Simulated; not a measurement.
# States layer by layer in Rh(321)

The density of states of Rh(321), projected onto the atoms of each layer (PBE, 14 × 10 k-points in the plane). Symbols along the top name the layers, the dashed line is the Fermi level. The brightest or darkest 1 % of values share one colour.

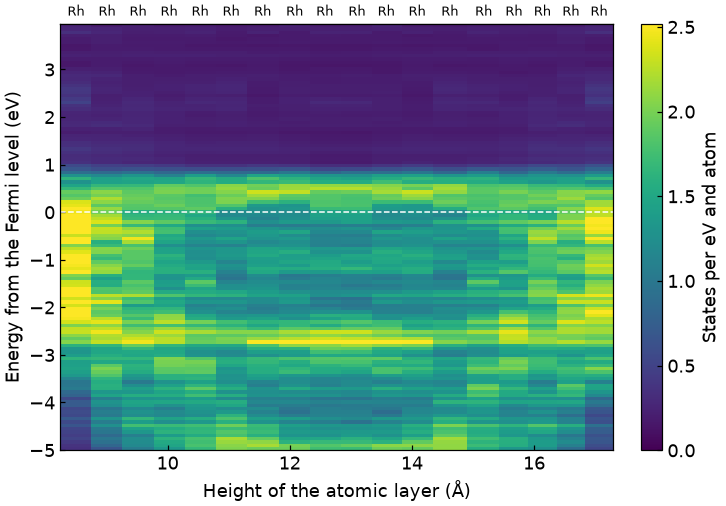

Within 1 eV of the Fermi level the lowest layer holds 2.10 states per eV and atom, the topmost 1.97 and the middle one 1.40. Near the lower face the layers keep the bulk's spacing, near the upper one they are relaxed.

Values given without a source come from calculations.

Measured cost: 8.7 min on 8 threads of Arm Neoverse V1, shared host (SCF and DOS, PBE, Rh, 18 atoms, k-mesh 14×10×1, cutoff 420 eV).
